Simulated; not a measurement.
# Electron bands of 1T-HfS₂ bilayer in an electric field

1T-HfS₂ bilayer, a = 3.432 Å in the plane. An RPBE calculation by the program (a plane-wave cutoff of 420 eV and 18 × 18 × 1 k-points). The field stands at right angles to the layer. Each panel has its zero at its own valence-band top.

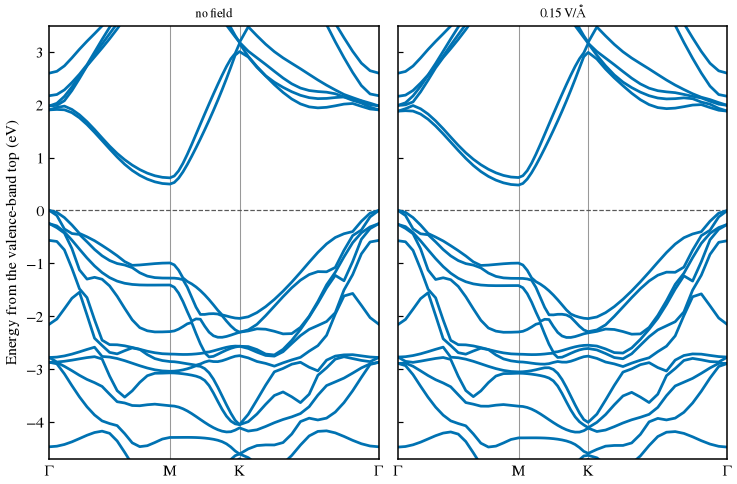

| field | gap on the path (eV) | smallest vertical gap (eV) | valence top | conduction bottom |
| --- | --- | --- | --- | --- |
| no field | 0.50 | 1.49 | Γ | M |
| 0.15 V/Å | 0.48 | 1.48 | Γ | M |

The gap on this path changes by less than 0.02 eV. Spin–orbit coupling is left out.

Measured cost of the runs behind these results (RPBE-D3(BJ), HfS2, 6 atoms, k-mesh 18×18×1, cutoff 420 eV), all on 4 threads of Arm Neoverse V1, shared host:

| run | wall time |
| --- | --- |
| SCF, bands and DOS | 38 s |
| SCF and bands | 27 s |
